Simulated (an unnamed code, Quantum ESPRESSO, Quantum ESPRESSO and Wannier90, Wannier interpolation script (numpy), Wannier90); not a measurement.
## free-standing square Cr monolayer, spacing 2.714 A: intrinsic Hall effects

How large a transverse current does the Berry curvature of free-standing square Cr monolayer, spacing 2.714 A drive, and how does it follow the filling?

Main program and level: Quantum ESPRESSO and Wannier90; PBE, plane waves, spinors with spin–orbit coupling; Wannier interpolation.

## (1) Starting point

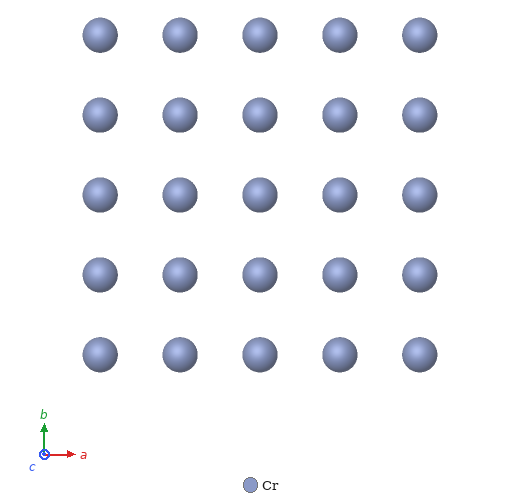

The starting structure, seen from above (chromium light blue). 4×4×1 cells are drawn. Some periodic images of atoms are drawn too.

The cell holds 1 atom: 1 Cr. Its edges and angles: a = 2.714 Å, b = 2.714 Å, c = 14.000 Å, α = 90.0°, β = 90.0°, γ = 90.0°. model lattice. Vacuum lies along c.

 

## (2) The state with spin–orbit coupling

Without spin–orbit coupling the anomalous Hall conductivity of a collinear magnet vanishes, so the run uses two-component states. It also sets the energy scale for the windows of the Wannier step. With the coupling on, the direction of the moments lowers the symmetry and decides which components may be finite.

Starting order: parallel moments, majority spin along (0.00, 0.00, 1.00).

scf.in reads:

```
&control
  calculation = 'scf', prefix = 'w', outdir = './tmp', pseudo_dir = './pseudo'
/
&system
  ibrav = 0, nat = 1, ntyp = 1
  ecutwfc = 80
  occupations = 'smearing', smearing = 'fd', degauss = 0.003675
  nbnd = 29
  noncolin = .true., lspinorb = .true.
  starting_magnetization(1) = 0.268, angle1(1) = 0.0000, angle2(1) = 0.0000
/
&electrons
  conv_thr = 1e-09, mixing_beta = 0.4, mixing_mode = 'plain', electron_maxstep = 100
/
CELL_PARAMETERS angstrom
 2.71400000 0.00000000 0.00000000
 0.00000000 2.71400000 0.00000000
 0.00000000 0.00000000 14.00000000
ATOMIC_SPECIES
 Cr 1.0 Cr.upf
ATOMIC_POSITIONS crystal
 Cr 0.00000000 0.00000000 0.50000000
K_POINTS automatic
 8 8 1 0 0 0
```

Command:

```
$ OMP_NUM_THREADS=1 mpirun -n 2 pw.x -nk 2 -in scf.in > scf.out
```

The log of the run:

```text
[excerpt: banner, timings and solver notes left out]
Program PWSCF v.7.5 starts
     bravais-lattice index     =            0
     lattice parameter (alat)  =       5.1287  a.u.
     unit-cell volume          =     695.8960 (a.u.)^3
     number of atoms/cell      =            1
     number of atomic types    =            1
     number of electrons       =        14.00
     number of Kohn-Sham states=           29
     kinetic-energy cutoff     =      80.0000  Ry
     charge density cutoff     =     320.0000  Ry
     scf convergence threshold =      1.0E-09
     mixing beta               =       0.4000
     number of iterations used =            8  plain     mixing
     Exchange-correlation= PBE
                           (   1   4   3   4   0   0   0)
     Noncollinear calculation with spin-orbit
     celldm(1)=   5.128717  celldm(2)=   0.000000  celldm(3)=   0.000000
     celldm(4)=   0.000000  celldm(5)=   0.000000  celldm(6)=   0.000000
     crystal axes: (cart. coord. in units of alat)
               a(1) = (   1.000000   0.000000   0.000000 )
               a(2) = (   0.000000   1.000000   0.000000 )
               a(3) = (   0.000000   0.000000   5.158438 )
     reciprocal axes: (cart. coord. in units 2 pi/alat)
               b(1) = (  1.000000  0.000000  0.000000 )
               b(2) = (  0.000000  1.000000  0.000000 )
               b(3) = (  0.000000  0.000000  0.193857 )
     PseudoPot. # 1 for Cr read from file:
     ./pseudo/Cr.upf
     Pseudo is Norm-conserving + core correction, Zval = 14.0
     Generated using ONCVPSP code by D. R. Hamann
     atomic species   valence    mass     pseudopotential
     Cr               14.00     1.00000     Cr( 1.00)
     16 Sym. Ops., with inversion, found
   Cartesian axes
     site n.     atom                  positions (alat units)
         1        Cr     tau(   1) = (   0.0000000   0.0000000   2.5792189  )
     number of k points=    15  Fermi-Dirac smearing, width (Ry)=  0.0037
                       cart. coord. in units 2pi/alat
        k(    1) = (   0.0000000   0.0000000   0.0000000), wk =   0.0156250
        k(    2) = (   0.0000000   0.1250000   0.0000000), wk =   0.0625000
        k(    3) = (   0.0000000   0.2500000   0.0000000), wk =   0.0625000
        k(    4) = (   0.0000000   0.3750000   0.0000000), wk =   0.0625000
        k(    5) = (   0.0000000  -0.5000000   0.0000000), wk =   0.0312500
        k(    6) = (   0.1250000   0.1250000   0.0000000), wk =   0.0625000
        k(    7) = (   0.1250000   0.2500000   0.0000000), wk =   0.1250000
        k(    8) = (   0.1250000   0.3750000   0.0000000), wk =   0.1250000
[... cut ...]
          k = 0.2500-0.5000 0.0000 (  8404 PWs)   bands (ev):
   -73.5698 -69.6608 -45.5030 -45.0582 -44.7666 -41.6157 -40.9879 -40.6077
    -3.2526  -3.0543  -2.3091  -2.1134  -1.7139  -1.1347   0.3805   0.8700
     1.5560   1.6750   2.0241   2.7897   3.3574   5.2922   5.5107   6.9092
     7.0239   7.8813   8.3815   8.5752   8.7145
          k = 0.3750 0.3750 0.0000 (  8392 PWs)   bands (ev):
   -73.5639 -69.6544 -45.5182 -45.0536 -44.7961 -41.6296 -41.0222 -40.6022
    -3.6593  -2.7691  -2.5649  -1.7264  -1.5648  -1.2530   0.7510   0.9782
     1.1629   2.1374   2.3098   2.9270   5.3128   5.4185   6.9021   7.3681
     7.8139   8.2129   8.6488   9.1390   9.4136
          k = 0.3750-0.5000 0.0000 (  8418 PWs)   bands (ev):
   -73.5597 -69.6498 -45.5342 -45.0503 -44.8119 -41.6469 -41.0392 -40.5982
    -3.8144  -2.8449  -2.5793  -1.6721  -1.6540  -0.8906   0.7562   1.1236
     2.2743   2.6257   3.0226   3.3434   4.7207   5.5988   7.0260   8.1306
     8.7557   8.9402   9.3354   9.5161  10.1850
          k =-0.5000-0.5000 0.0000 (  8388 PWs)   bands (ev):
   -73.5555 -69.6452 -45.5488 -45.0470 -44.8287 -41.6625 -41.0575 -40.5942
    -4.0111  -2.7698  -2.7387  -1.8635  -1.5735  -0.2766   0.9103   0.9377
     2.3814   3.7315   3.8166   3.9180   5.4903   5.5905   8.1086   8.5152
     8.5284   9.4804   9.7180   9.8564  10.4272
     the Fermi energy is    -1.2255 ev
!    total energy              =    -177.79375280 Ry
     estimated scf accuracy    <          6.5E-10 Ry
     smearing contrib. (-TS)   =      -0.00105155 Ry
     internal energy E=F+TS    =    -177.79270125 Ry
     The total energy is F=E-TS. E is the sum of the following terms:
     one-electron contribution =    -413.71279495 Ry
     hartree contribution      =     205.00601536 Ry
     xc contribution           =     -26.47281807 Ry
     ewald contribution        =      57.38689640 Ry
     total magnetization       =     0.00     0.00     4.30 Bohr mag/cell
     absolute magnetization    =     4.31 Bohr mag/cell
     convergence has been achieved in  12 iterations
     XML data file, charge density, pseudopotentials, collected wavefunctions
     Called by init_run:
     Called by electrons:
     Called by c_bands:
     Called by *egterg:
     Called by h_psi:
                                        0.00s GPU  (     396 calls)
     General routines
     Parallel routines
=------------------------------------------------------------------------------=
   JOB DONE.
=------------------------------------------------------------------------------=
=------------------------------------------------------------------------------=
   JOB DONE.
=------------------------------------------------------------------------------=
```

Run time: 54 s. Hardware: 2 MPI ranks of Intel Xeon 6975P-C (Granite Rapids), shared host.

Read from the output:

```yaml
fermi_energy: -1.226 eV
magnetization: 0, 0, 4.3 μB
absolute_magnetization: 4.31 μB
```

Spin moment in the sphere by atom:

| atom | x (μB) | y (μB) | z (μB) | size |
| --- | --- | --- | --- | --- |
| Cr1 | 0.00 | 0.00 | 3.71 | 3.71 |

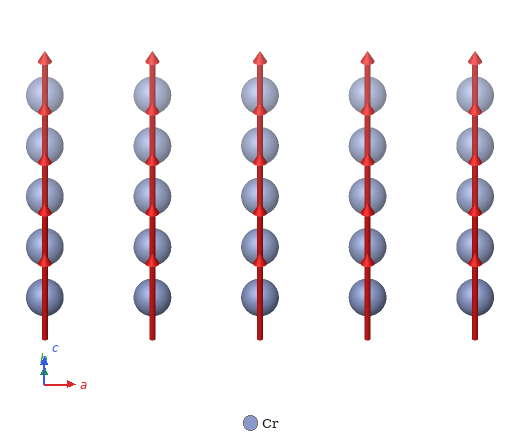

Spin moment in the sphere as arrows, the longest 3.71 μB. 4×4×1 cells are drawn. Some periodic images of atoms are drawn too.

The run ends ferromagnetic, in the typed pattern.

## (3) States along a path

A path that lies mostly off the mesh serves as the test of the interpolation.

bands.in reads:

```
&control
  calculation = 'bands', prefix = 'w', outdir = './tmp', pseudo_dir = './pseudo', verbosity = 'low'
/
&system
  ibrav = 0, nat = 1, ntyp = 1
  ecutwfc = 80
  occupations = 'smearing', smearing = 'fd', degauss = 0.003675
  nbnd = 29
  noncolin = .true., lspinorb = .true.
  starting_magnetization(1) = 0.268, angle1(1) = 0.0000, angle2(1) = 0.0000
/
&electrons
  conv_thr = 1e-09, mixing_beta = 0.4, mixing_mode = 'plain', electron_maxstep = 100, diago_full_acc = .true.
/
CELL_PARAMETERS angstrom
 2.71400000 0.00000000 0.00000000
 0.00000000 2.71400000 0.00000000
 0.00000000 0.00000000 14.00000000
ATOMIC_SPECIES
 Cr 1.0 Cr.upf
ATOMIC_POSITIONS crystal
 Cr 0.00000000 0.00000000 0.50000000
K_POINTS crystal_b
4
 0.00000000 0.00000000 0.00000000 10
 0.00000000 0.50000000 0.00000000 10
 0.50000000 0.50000000 0.00000000 10
 0.00000000 0.00000000 0.00000000 10
```

Command:

```
$ OMP_NUM_THREADS=1 mpirun -n 2 pw.x -nk 2 -in bands.in > bands.out
```

The log of the run:

```text
[excerpt: banner, timings and solver notes left out]
[banner, memory and clock lines left out]
     bravais-lattice index     =            0
     lattice parameter (alat)  =       5.1287  a.u.
     unit-cell volume          =     695.8960 (a.u.)^3
     number of atoms/cell      =            1
     number of atomic types    =            1
     number of electrons       =        14.00
     number of Kohn-Sham states=           29
     kinetic-energy cutoff     =      80.0000  Ry
     charge density cutoff     =     320.0000  Ry
     Exchange-correlation= PBE
[...]
-0.4528   0.0341   0.4190   2.3854   2.5647   2.6012   2.6599   2.8200
     3.4059   3.8727   4.0396   4.6003   6.9322
          k = 0.0000 0.0000 0.0000 (  8411 PWs)   bands (ev):
   -73.6132 -69.7083 -45.3308 -45.0933 -44.5959 -41.4252 -40.8027 -40.6496
    -6.0401  -4.6696  -3.9379  -2.8031  -1.4357  -1.3976  -1.2006  -0.7211
    -0.5042   0.0022   0.3593   2.2887   2.6331   2.6340   2.6707   2.7256
     3.2940   3.7237   3.9458   4.5147   6.8204
     XML data file, pseudopotentials, collected wavefunctions
                                        0.00s GPU  (     693 calls)
                                        0.00s GPU  (     693 calls)
```

Wall time 93 s (2 MPI ranks).

## (4) Non-self-consistent run

This interface needs every point of a uniform mesh, without symmetry, and many empty states for the outer window.

nscf.in reads:

```
&control
  calculation = 'nscf', prefix = 'w', outdir = './tmp', pseudo_dir = './pseudo', verbosity = 'low'
/
&system
  ibrav = 0, nat = 1, ntyp = 1
  ecutwfc = 80
  occupations = 'smearing', smearing = 'fd', degauss = 0.003675
  nbnd = 89
  noncolin = .true., lspinorb = .true.
  starting_magnetization(1) = 0.268, angle1(1) = 0.0000, angle2(1) = 0.0000
  nosym = .true., noinv = .true.
/
&electrons
  conv_thr = 1e-09, mixing_beta = 0.4, mixing_mode = 'plain', electron_maxstep = 100, diago_full_acc = .true.
/
CELL_PARAMETERS angstrom
 2.71400000 0.00000000 0.00000000
 0.00000000 2.71400000 0.00000000
 0.00000000 0.00000000 14.00000000
ATOMIC_SPECIES
 Cr 1.0 Cr.upf
ATOMIC_POSITIONS crystal
 Cr 0.00000000 0.00000000 0.50000000
K_POINTS crystal
25
 0.0000000000 0.0000000000 0.0000000000 0.04000000
 0.0000000000 0.2000000000 0.0000000000 0.04000000
 0.0000000000 0.4000000000 0.0000000000 0.04000000
 ... (the rest of the uniform mesh)
```

Command:

```
$ OMP_NUM_THREADS=1 mpirun -n 2 pw.x -nk 2 -in nscf.in > nscf.out
```

The log of the run:

```text
[excerpt: banner, timings and solver notes left out]
[banner, memory and clock lines left out]
     bravais-lattice index     =            0
     lattice parameter (alat)  =       5.1287  a.u.
     unit-cell volume          =     695.8960 (a.u.)^3
     number of atoms/cell      =            1
     number of atomic types    =            1
     number of electrons       =        14.00
     number of Kohn-Sham states=           89
     kinetic-energy cutoff     =      80.0000  Ry
     charge density cutoff     =     320.0000  Ry
[...]
20.3719  20.4450  20.6971  20.7537  20.9037  20.9076  20.9588  21.0343
    21.2740  21.3019  21.3671  21.9134  22.4085  23.8059  24.0665  24.4411
    25.6002  25.6181  25.6595  25.7130  26.2199  26.2222  26.3263  26.3467
    26.8587  26.9421  27.4880  28.0620  28.3030  28.3076  28.4121  28.8862
    28.9659
     the Fermi energy is    -1.2202 ev
     (compare with:    -1.2255 eV, computed in scf)
     XML data file, pseudopotentials, collected wavefunctions
                                        0.00s GPU  (     745 calls)
                                        0.00s GPU  (     745 calls)
```

Wall time 5.5 min (2 MPI ranks); 6.8 min of CPU time.

## (5) Overlaps, projections and spin matrices

Overlaps between neighbouring points give spreads and the position operator; the spin matrices serve the spin current.

pw2wan.in reads:

```
&inputpp
  outdir = './tmp', prefix = 'w', seedname = 'w'
  write_mmn = .true., write_amn = .true., write_spn = .true., spn_formatted = .true.
/
```

Command:

```
$ OMP_NUM_THREADS=1 mpirun -n 2 pw2wannier90.x -in pw2wan.in > pw2wannier90.out
```

The log of the run:

```text
[excerpt: banner, timings and solver notes left out]
[banner, memory and clock lines left out]
     Reading nscf_save data
     ./tmp/w.save/
     IMPORTANT: XC functional enforced from input :
     Exchange-correlation= PBE
                           (   1   4   3   4   0   0   0)
     Any further DFT definition will be discarded
     Please, verify this is what you really want
     Reading collected, re-writing distributed wavefunctions
      Spin CASE ( non-collinear )
  Wannier mode is: standalone
  -----------------
  *** Reading nnkp
  -----------------
[...]
0.000000    0.000000    2.579219  1  1  1    1.000000
[... cut ...]
  *** Compute  A projections
  Number of local k points =       25
  AMN calculated
  ---------------
  *** Compute  M
  ---------------
  Number of local k points =       25
  MMN calculated
  ------------------
  *** Compute  Spin
  ------------------
  Number of local k points =       25
  SPIN calculated
  *** Orbital terms are not computed
  *** SHC terms are not computed
  ----------------
  *** Write bands
  ----------------
  *** Plot info is not printed
  *** Parity info is not printed
  ------------
  *** Stop pp
  ------------
     Internal routines:
     Internal routines:
```

The job ended after 27 s (2 MPI ranks).

## (6) Wannier90

The subspace is chosen for smoothness across the zone with the frozen states kept; with no localisation steps the functions are the projections of the trial orbitals on that subspace.

w.win reads:

```
num_wann = 18
num_bands = 81
exclude_bands = 1-8
dis_win_max = 25.91
dis_froz_max = 1.77
dis_num_iter = 100
dis_conv_tol = 1e-7
dis_mix_ratio = 0.8
num_iter = 0
conv_tol = 1e-6
conv_window = 4
num_print_cycles = 50
guiding_centres = true
spinors = true
spn_formatted = true
write_u_matrices = true
begin projections
f=0.000000,0.000000,0.500000:s;p;d
end projections
begin unit_cell_cart
ang
 2.71400000 0.00000000 0.00000000
 0.00000000 2.71400000 0.00000000
 0.00000000 0.00000000 14.00000000
end unit_cell_cart
begin atoms_frac
Cr 0.00000000 0.00000000 0.50000000
end atoms_frac
mp_grid = 5 5 1
begin kpoints
 0.0000000000 0.0000000000 0.0000000000
 0.0000000000 0.2000000000 0.0000000000
 0.0000000000 0.4000000000 0.0000000000
 ... (the rest of the uniform mesh)
end kpoints
```

Command:

```
$ OMP_NUM_THREADS=1 mpirun -n 2 wannier90.x w > wannier90.out
```

The log of the run:

```text
[excerpt: banners, tables of k-points and intermediate centres left out]
                                    SYSTEM
                                    ------
                              Lattice Vectors (Ang)
                    a_1     2.714000   0.000000   0.000000
                    a_2     0.000000   2.714000   0.000000
                    a_3     0.000000   0.000000  14.000000
                   Unit Cell Volume:     103.12114  (Ang^3)
                        Reciprocal-Space Vectors (Ang^-1)
                    b_1     2.315101   0.000000   0.000000
                    b_2     0.000000   2.315101   0.000000
                    b_3     0.000000   0.000000   0.448799
 *----------------------------------------------------------------------------*
 |   Site       Fractional Coordinate          Cartesian Coordinate (Ang)     |
 +----------------------------------------------------------------------------+
 | cr   1   0.00000   0.00000   0.50000   |    0.00000   0.00000   7.00000    |
 *----------------------------------------------------------------------------*
                                ------------
                                K-POINT GRID
                                ------------
             Grid size =  5 x  5 x  1      Total points =   25
 *---------------------------------- MAIN ------------------------------------*
 |  Number of Wannier Functions               :                18             |
 |  Number of Objective Wannier Functions     :                18             |
 |  Number of input Bloch states              :                81             |
 |  Output verbosity (1=low, 5=high)          :                 1             |
[... cut ...]
 |  Iter     Omega_I(i-1)      Omega_I(i)      Delta (frac.)    Time   |<-- DIS
 +---------------------------------------------------------------------+<-- DIS
[... further iterations ...]
             <<<      Delta < 1.000E-07  over  3 iterations     >>>
             <<< Disentanglement convergence criteria satisfied >>>
        Final Omega_I    17.65198629 (Ang^2)
 +----------------------------------------------------------------------------+
 Writing checkpoint file w.chk... done
 *------------------------------- WANNIERISE ---------------------------------*
[... further iterations ...]
 | Iter  Delta Spread     RMS Gradient      Spread (Ang^2)  |<-- CONV
 +--------------------------------------------------------------------+<-- CONV
 Initial State
      0     0.287E+02     0.0000000000       28.7499658314  <-- CONV
 Final State
  WF centre and spread    1  (  0.000000, -0.000000,  7.000000 )     2.18050438
  WF centre and spread    2  (  0.000000,  0.000000,  7.000000 )     2.27841131
  WF centre and spread    3  (  0.000000,  0.000000,  7.000000 )     3.22464710
  WF centre and spread    4  ( -0.000000, -0.000000,  7.000000 )     2.82504042
  WF centre and spread    5  (  0.000000, -0.000000,  7.000000 )     2.46643776
  WF centre and spread    6  (  0.000000, -0.000000,  7.000000 )     2.62726235
  WF centre and spread    7  (  0.000000, -0.000000,  7.000000 )     2.46643776
  WF centre and spread    8  ( -0.000000,  0.000000,  7.000000 )     2.62726235
  WF centre and spread    9  (  0.000000,  0.000000,  7.000000 )     0.72594766
  WF centre and spread   10  (  0.000000, -0.000000,  7.000000 )     1.12450064
  WF centre and spread   11  (  0.000000, -0.000000,  7.000000 )     0.71542121
  WF centre and spread   12  ( -0.000000, -0.000000,  7.000000 )     1.01781145
  WF centre and spread   13  (  0.000000,  0.000000,  7.000000 )     0.71542121
  WF centre and spread   14  ( -0.000000,  0.000000,  7.000000 )     1.01781145
  WF centre and spread   15  (  0.000000, -0.000000,  7.000000 )     0.61462016
  WF centre and spread   16  (  0.000000,  0.000000,  7.000000 )     0.63512863
  WF centre and spread   17  (  0.000000,  0.000000,  7.000000 )     0.67045172
  WF centre and spread   18  ( -0.000000, -0.000000,  7.000000 )     0.81684827
  Sum of centres and spreads (  0.000000,  0.000000,126.000000 )    28.74996583
         Spreads (Ang^2)       Omega I      =    17.651986290
        ================       Omega D      =     0.000036888
                               Omega OD     =    11.097942653
    Final Spread (Ang^2)       Omega Total  =    28.749965831
 Writing checkpoint file w.chk... done
 *---------------------------------------------------------------------------*
 |                               PLOTTING                                    |
 *---------------------------------------------------------------------------*
 All done: wannier90 exiting
```

Hardware: 2 MPI ranks.

Numbers from this step:

```yaml
gauge_invariant_spread: 17.65 Å²
diagonal_spread: 3.69e-5 Å²
off_diagonal_spread: 11.10 Å²
total_spread: 28.75 Å²
```

(Continued in part 2 of 3.)

[Logs and program files are shortened in this print: banners, set-up blocks, solver, clock and traceback lines can be left out without a mark of their own.]

[Logs are printed without paths, hosts, clocks, repeated set-up lines and the standing remarks that a program may print on its own settings, such as how far it seeks lower states.]

[Hosts, paths, dates, database ids (printed as entryN), source tags and the programs' standing remarks are cut or masked in the printed files.]

[Where a cell is said to come from a database of computed structures, the database is the Materials Project.]

[Lattice constants of own cells that a recipe calls measured were typed without a cited source.]
